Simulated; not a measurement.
**SiSbN2H7: nudged elastic band (part 1 of 2)**

SiSbN2H7, computed with RKS PBE-D4/def2-SVP.

The run did not end well. It belongs to a series of runs on one base structure; here: band between the two ends.

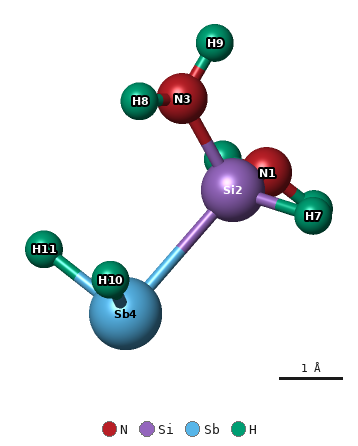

Figure 1. The starting structure (ball-and-stick view, seen at a tilt; atoms are numbered from 1 in the order of the input). Sticks mark near contacts.

## The input
```yaml
crystal:
  periodic: [false, false, false]
  atoms:
    - { symbol: "N", position_ang: [-1.580716, 1.032125, 0.378462] }
    - { symbol: Si, position_ang: [0.074173, 0.564883, 0.09912] }
    - { symbol: "N", position_ang: [0.44523, -0.653929, 1.28186] }
    - { symbol: Sb, position_ang: [0.668214, -0.483061, -2.239392] }
    - { symbol: H, position_ang: [-1.904577, 1.934297, 0.021251] }
    - { symbol: H, position_ang: [-2.316459, 0.324684, 0.303311] }
    - { symbol: H, position_ang: [0.818006, 1.8837, 0.15847] }
    - { symbol: H, position_ang: [1.211145, -1.306579, 1.104728] }
    - { symbol: H, position_ang: [0.366881, -0.425649, 2.277357] }
    - { symbol: H, position_ang: [2.246873, -0.916047, -1.655059] }
    - { symbol: H, position_ang: [0.036732, -2.011323, -1.709409] }
basis:
  gaussian: { orbitals: def2-SVP }
hamiltonian:
  xc: pbe
  dispersion: d4
neb:
  order_check: false
  images: 7
  f_tol: 0.03
  max_iterations: 60
  initial_path: idpp
  final_atoms:
    - { symbol: "N", position_ang: [-1.43602238, 0.39790319, 0.06943098] }
    - { symbol: Si, position_ang: [0.2931099, 0.43997337, 0.23881653] }
    - { symbol: "N", position_ang: [0.64509473, -0.21134716, 1.81546658] }
    - { symbol: Sb, position_ang: [1.26219344, -0.82324921, -1.85566524] }
    - { symbol: H, position_ang: [-1.84996866, 0.39710048, -0.86450488] }
    - { symbol: H, position_ang: [-2.01740538, 0.90858752, 0.74052895] }
    - { symbol: H, position_ang: [0.99019625, 1.78555796, 0.25896147] }
    - { symbol: H, position_ang: [1.54725148, 0.00368348, 2.24717623] }
    - { symbol: H, position_ang: [0.3537674, -1.16692345, 2.03797843] }
    - { symbol: H, position_ang: [-0.03681462, -1.97102136, -1.75849809] }
    - { symbol: H, position_ang: [0.31409986, 0.18283618, -2.90899197] }
```

Run as:
```bash
dft run input.yaml --threads 2 --pin off --max-ram 3072MiB --backend cpu --events-out ev --progress --plain --runs-dir out
```

## What the program printed
```
Engine: dft, aarch64-unknown-linux-gnu
Functional definition: PBE
  parameter kappa = 0.804
  parameter beta = 0.06672455060314922
  exchange = pbe_x(kappa = kappa, mu = beta*pi^2/3)
  correlation = pbe_c(beta = beta)
1262 factors; their error is unknown
mean field evaluation 1: about -17483.6639 eV, gradient 8.3e1 eV
mean field evaluation 2: about -17360.2333 eV, gradient 1.9e2 eV
mean field evaluation 4: about -17496.6647 eV, gradient 1.8e1 eV
mean field evaluation 8: about -17497.6639 eV, gradient 1.9e-1 eV
mean field evaluation 16: about -17497.6067 eV, gradient 2.2e-3 eV
mean field -17497.60668050 eV, -643.0251852045 hartree, gradient 2.6e-5 eV, S^2 0.000000; 0 other end points of the search recorded, 0 dependent functions left out
the calculation of the forces begins
reference -17497.60672233 eV, -643.0251867420 hartree; 29, 29 occupied and 78, 78 virtual orbitals, 1262 factors
1262 factors; their error is unknown
mean field evaluation 32: about -17497.6067 eV, gradient 4.0e-2 eV
mean field -17497.60668980 eV, -643.0251855463 hartree, gradient 2.6e-5 eV, S^2 0.000000; 0 other end points of the search recorded, 0 dependent functions left out
[... from here on the field's lines of each further geometry are left out, up to the last ...]
NEB iter   1: max|band force component| = 7.370e-1 eV/Å  barrier→ = 0.4476 eV  barrier← = 0.4476 eV  Δτ_max = 0.2000 Å  (258 SCF iters)
NEB iter   2: max|band force component| = 5.953e-1 eV/Å  barrier→ = 0.3814 eV  barrier← = 0.3813 eV  Δτ_max = 0.1047 Å  (194 SCF iters)
NEB iter   3: max|band force component| = 2.722e-1 eV/Å  barrier→ = 0.3342 eV  barrier← = 0.3342 eV  CI = image 4  Δτ_max = 0.1992 Å  (194 SCF iters)
NEB iter   4: max|band force component| = 3.671e-1 eV/Å  barrier→ = 0.2989 eV  barrier← = 0.2989 eV  CI = image 4  Δτ_max = 0.0996 Å  (194 SCF iters)
NEB iter   5: max|band force component| = 2.316e-1 eV/Å  barrier→ = 0.2561 eV  barrier← = 0.2561 eV  CI = image 4  Δτ_max = 0.1004 Å  (197 SCF iters)
NEB iter   6: max|band force component| = 2.073e-1 eV/Å  barrier→ = 0.2294 eV  barrier← = 0.2294 eV  CI = image 4  Δτ_max = 0.0832 Å  (198 SCF iters)
NEB iter   7: max|band force component| = 1.006e-1 eV/Å  barrier→ = 0.2114 eV  barrier← = 0.2114 eV  CI = image 4  Δτ_max = 0.0924 Å  (199 SCF iters)
NEB iter   8: max|band force component| = 7.627e-2 eV/Å  barrier→ = 0.2013 eV  barrier← = 0.2013 eV  CI = image 4  Δτ_max = 0.0995 Å  (201 SCF iters)
NEB iter   9: max|band force component| = 1.454e-1 eV/Å  barrier→ = 0.1985 eV  barrier← = 0.1985 eV  CI = image 4  Δτ_max = 0.0500 Å  (202 SCF iters)
NEB iter  10: max|band force component| = 1.100e-1 eV/Å  barrier→ = 0.1936 eV  barrier← = 0.1936 eV  CI = image 4  Δτ_max = 0.0502 Å  (195 SCF iters)
NEB iter  11: max|band force component| = 1.094e-1 eV/Å  barrier→ = 0.1884 eV  barrier← = 0.1884 eV  CI = image 4  Δτ_max = 0.0502 Å  (195 SCF iters)
NEB iter  12: max|band force component| = 9.202e-2 eV/Å  barrier→ = 0.1832 eV  barrier← = 0.1832 eV  CI = image 4  Δτ_max = 0.0501 Å  (192 SCF iters)
NEB iter  13: max|band force component| = 8.014e-2 eV/Å  barrier→ = 0.1790 eV  barrier← = 0.1789 eV  CI = image 4  Δτ_max = 0.0499 Å  (192 SCF iters)
NEB iter  14: max|band force component| = 1.398e-1 eV/Å  barrier→ = 0.1785 eV  barrier← = 0.1784 eV  CI = image 4  Δτ_max = 0.0250 Å  (190 SCF iters)
NEB iter  15: max|band force component| = 1.375e-1 eV/Å  barrier→ = 0.1766 eV  barrier← = 0.1766 eV  CI = image 4  Δτ_max = 0.0250 Å  (188 SCF iters)
NEB iter  16: max|band force component| = 1.304e-1 eV/Å  barrier→ = 0.1748 eV  barrier← = 0.1748 eV  CI = image 4  Δτ_max = 0.0500 Å  (181 SCF iters)
NEB iter  17: max|band force component| = 1.118e-1 eV/Å  barrier→ = 0.1711 eV  barrier← = 0.1711 eV  CI = image 4  Δτ_max = 0.1006 Å  (189 SCF iters)
NEB iter  18: max|band force component| = 1.674e-1 eV/Å  barrier→ = 0.1643 eV  barrier← = 0.1643 eV  CI = image 4  Δτ_max = 0.0501 Å  (204 SCF iters)
NEB iter  19: max|band force component| = 1.591e-1 eV/Å  barrier→ = 0.1639 eV  barrier← = 0.1638 eV  CI = image 4  Δτ_max = 0.0500 Å  (190 SCF iters)
NEB iter  20: max|band force component| = 1.115e-1 eV/Å  barrier→ = 0.1599 eV  barrier← = 0.1599 eV  CI = image 4  Δτ_max = 0.0501 Å  (199 SCF iters)
NEB iter  21: max|band force component| = 8.705e-2 eV/Å  barrier→ = 0.1560 eV  barrier← = 0.1560 eV  CI = image 4  Δτ_max = 0.0501 Å  (205 SCF iters)
NEB iter  22: max|band force component| = 1.400e-1 eV/Å  barrier→ = 0.1518 eV  barrier← = 0.1518 eV  CI = image 4  Δτ_max = 0.0250 Å  (206 SCF iters)
NEB iter  23: max|band force component| = 1.460e-1 eV/Å  barrier→ = 0.1503 eV  barrier← = 0.1502 eV  CI = image 4  Δτ_max = 0.0125 Å  (190 SCF iters)
NEB iter  24: max|band force component| = 1.403e-1 eV/Å  barrier→ = 0.1498 eV  barrier← = 0.1498 eV  CI = image 4  Δτ_max = 0.0125 Å  (191 SCF iters)
NEB iter  25: max|band force component| = 9.969e-2 eV/Å  barrier→ = 0.1494 eV  barrier← = 0.1493 eV  CI = image 4  Δτ_max = 0.0125 Å  (199 SCF iters)
NEB iter  26: max|band force component| = 9.526e-2 eV/Å  barrier→ = 0.1489 eV  barrier← = 0.1488 eV  CI = image 4  Δτ_max = 0.0125 Å  (189 SCF iters)
NEB iter  27: max|band force component| = 9.465e-2 eV/Å  barrier→ = 0.1481 eV  barrier← = 0.1481 eV  CI = image 4  Δτ_max = 0.0125 Å  (190 SCF iters)
NEB iter  28: max|band force component| = 9.344e-2 eV/Å  barrier→ = 0.1474 eV  barrier← = 0.1473 eV  CI = image 4  Δτ_max = 0.0250 Å  (191 SCF iters)
NEB iter  29: max|band force component| = 9.128e-2 eV/Å  barrier→ = 0.1456 eV  barrier← = 0.1456 eV  CI = image 4  Δτ_max = 0.0501 Å  (197 SCF iters)
NEB iter  30: max|band force component| = 8.571e-2 eV/Å  barrier→ = 0.1423 eV  barrier← = 0.1422 eV  CI = image 4  Δτ_max = 0.0500 Å  (197 SCF iters)
NEB iter  31: max|band force component| = 9.733e-2 eV/Å  barrier→ = 0.1376 eV  barrier← = 0.1376 eV  CI = image 4  Δτ_max = 0.0250 Å  (196 SCF iters)
NEB iter  32: max|band force component| = 8.880e-2 eV/Å  barrier→ = 0.1359 eV  barrier← = 0.1359 eV  CI = image 4  Δτ_max = 0.0250 Å  (193 SCF iters)
NEB iter  33: max|band force component| = 9.991e-2 eV/Å  barrier→ = 0.1330 eV  barrier← = 0.1330 eV  CI = image 4  Δτ_max = 0.0250 Å  (195 SCF iters)
NEB iter  34: max|band force component| = 1.164e-1 eV/Å  barrier→ = 0.1302 eV  barrier← = 0.1302 eV  CI = image 4  Δτ_max = 0.0501 Å  (200 SCF iters)
NEB iter  35: max|band force component| = 1.266e-1 eV/Å  barrier→ = 0.1246 eV  barrier← = 0.1246 eV  CI = image 4  Δτ_max = 0.1001 Å  (202 SCF iters)
NEB iter  36: max|band force component| = 5.599e-1 eV/Å  barrier→ = 0.1235 eV  barrier← = 0.1235 eV  CI = image 6  Δτ_max = 0.0500 Å  (197 SCF iters)
NEB iter  37: max|band force component| = 5.101e-1 eV/Å  barrier→ = 0.1356 eV  barrier← = 0.1356 eV  CI = image 6  Δτ_max = 0.0998 Å  (195 SCF iters)
NEB iter  38: max|band force component| = 4.288e-1 eV/Å  barrier→ = 0.1527 eV  barrier← = 0.1527 eV  CI = image 6  Δτ_max = 0.2000 Å  (192 SCF iters)
NEB iter  39: max|band force component| = 3.764e-1 eV/Å  barrier→ = 0.1644 eV  barrier← = 0.1644 eV  CI = image 6  Δτ_max = 0.2000 Å  (202 SCF iters)
NEB iter  40: max|band force component| = 6.009e-1 eV/Å  barrier→ = 0.1589 eV  barrier← = 0.1589 eV  CI = image 6  Δτ_max = 0.1003 Å  (199 SCF iters)
NEB iter  41: max|band force component| = 6.033e-1 eV/Å  barrier→ = 0.1538 eV  barrier← = 0.1538 eV  CI = image 6  Δτ_max = 0.0501 Å  (203 SCF iters)
NEB iter  42: max|band force component| = 4.267e-1 eV/Å  barrier→ = 0.1512 eV  barrier← = 0.1512 eV  CI = image 6  Δτ_max = 0.0501 Å  (197 SCF iters)
NEB iter  43: max|band force component| = 1.588e-1 eV/Å  barrier→ = 0.1488 eV  barrier← = 0.1487 eV  CI = image 6  Δτ_max = 0.1006 Å  (199 SCF iters)
NEB iter  44: max|band force component| = 1.033e-1 eV/Å  barrier→ = 0.1415 eV  barrier← = 0.1415 eV  CI = image 6  Δτ_max = 0.1002 Å  (206 SCF iters)
NEB iter  45: max|band force component| = 1.474e-1 eV/Å  barrier→ = 0.1320 eV  barrier← = 0.1320 eV  CI = image 6  Δτ_max = 0.0500 Å  (200 SCF iters)
NEB iter  46: max|band force component| = 1.489e-1 eV/Å  barrier→ = 0.1263 eV  barrier← = 0.1263 eV  CI = image 6  Δτ_max = 0.0500 Å  (205 SCF iters)
NEB iter  47: max|band force component| = 1.241e-1 eV/Å  barrier→ = 0.1206 eV  barrier← = 0.1206 eV  CI = image 6  Δτ_max = 0.0500 Å  (203 SCF iters)
NEB iter  48: max|band force component| = 1.400e-1 eV/Å  barrier→ = 0.1126 eV  barrier← = 0.1126 eV  CI = image 6  Δτ_max = 0.0250 Å  (205 SCF iters)
NEB iter  49: max|band force component| = 1.558e-1 eV/Å  barrier→ = 0.1083 eV  barrier← = 0.1082 eV  CI = image 6  Δτ_max = 0.0125 Å  (195 SCF iters)
NEB iter  50: max|band force component| = 1.320e-1 eV/Å  barrier→ = 0.1069 eV  barrier← = 0.1069 eV  CI = image 6  Δτ_max = 0.0125 Å  (190 SCF iters)
NEB iter  51: max|band force component| = 1.134e-1 eV/Å  barrier→ = 0.1060 eV  barrier← = 0.1060 eV  CI = image 6  Δτ_max = 0.0125 Å  (194 SCF iters)
NEB iter  52: max|band force component| = 1.093e-1 eV/Å  barrier→ = 0.1052 eV  barrier← = 0.1052 eV  CI = image 6  Δτ_max = 0.0250 Å  (195 SCF iters)
NEB iter  53: max|band force component| = 1.018e-1 eV/Å  barrier→ = 0.1034 eV  barrier← = 0.1034 eV  CI = image 6  Δτ_max = 0.0501 Å  (195 SCF iters)
NEB iter  54: max|band force component| = 1.099e-1 eV/Å  barrier→ = 0.0994 eV  barrier← = 0.0994 eV  CI = image 6  Δτ_max = 0.0250 Å  (195 SCF iters)
NEB iter  55: max|band force component| = 9.508e-2 eV/Å  barrier→ = 0.0970 eV  barrier← = 0.0970 eV  CI = image 6  Δτ_max = 0.0502 Å  (192 SCF iters)
NEB iter  56: max|band force component| = 5.677e-2 eV/Å  barrier→ = 0.0936 eV  barrier← = 0.0936 eV  CI = image 6  Δτ_max = 0.0500 Å  (194 SCF iters)
NEB iter  57: max|band force component| = 5.867e-2 eV/Å  barrier→ = 0.0920 eV  barrier← = 0.0920 eV  CI = image 6  Δτ_max = 0.0250 Å  (195 SCF iters)
NEB iter  58: max|band force component| = 4.071e-2 eV/Å  barrier→ = 0.0916 eV  barrier← = 0.0916 eV  CI = image 6  Δτ_max = 0.0250 Å  (193 SCF iters)
NEB iter  59: max|band force component| = 4.420e-2 eV/Å  barrier→ = 0.0914 eV  barrier← = 0.0914 eV  CI = image 6  Δτ_max = 0.0125 Å  (197 SCF iters)
the calculation of the forces begins
reference -17497.51584201 eV, -643.0218469518 hartree; 29, 29 occupied and 78, 78 virtual orbitals, 1262 factors
these checks for a lower state are left out or cut short: starts, cluster_reference, orbital_swaps, neighbouring_geometries, increment
1262 factors; their error is unknown
mean field evaluation 3008: about -17497.5764 eV, gradient 1.9e-1 eV
mean field -17497.57642376 eV, -643.0240732900 hartree, gradient 2.5e-5 eV, S^2 0.000000; 0 other end points of the search recorded, 0 dependent functions left out
the calculation of the forces begins
reference -17497.57646529 eV, -643.0240748162 hartree; 29, 29 occupied and 78, 78 virtual orbitals, 1262 factors
NEB iter  60: max|band force component| = 3.901e-2 eV/Å  barrier→ = 0.0913 eV  barrier← = 0.0912 eV  CI = image 6  Δτ_max = 0.0125 Å  (189 SCF iters)
```

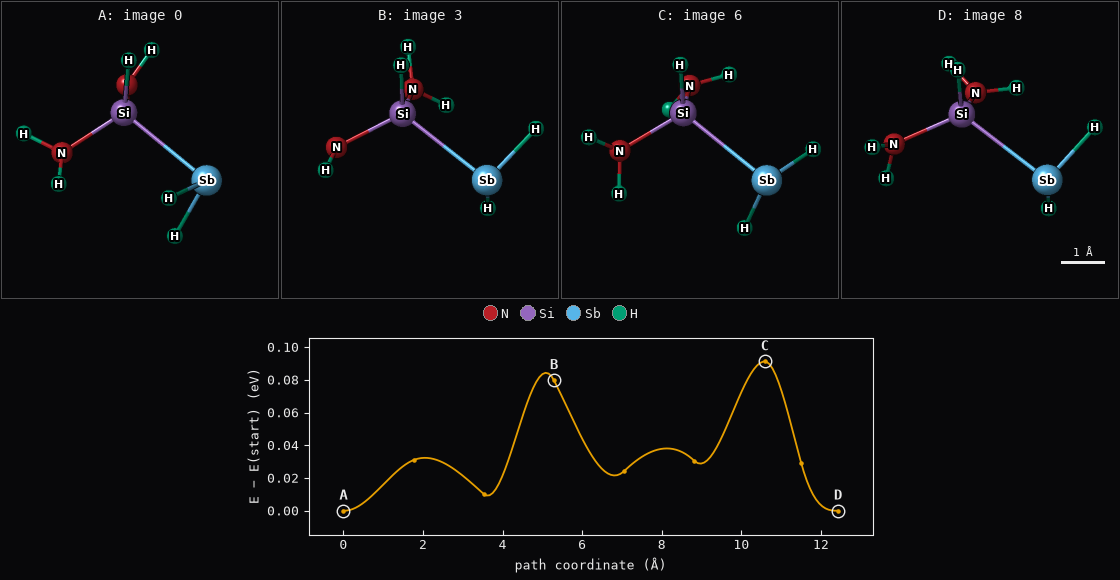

Figure 2. Images of the last band (counted from 0; ball-and-stick, seen at a tilt) above the energy along the path; the line is a cubic interpolation that uses the forces. The highest image is number 6, 0.091 eV above the start and 0.091 eV above the end (the climbing image); start and end have the same energy. The path is 12.43 Å long. The band had not converged after 60 iterations.

The PBE-D4/def2-SVP path search behind this (11 atoms in its input) lasted 14 min of wall time on 2 threads of Arm Neoverse V1, with a peak memory of 0.17 GiB. The host was shared, and the program was a development build.
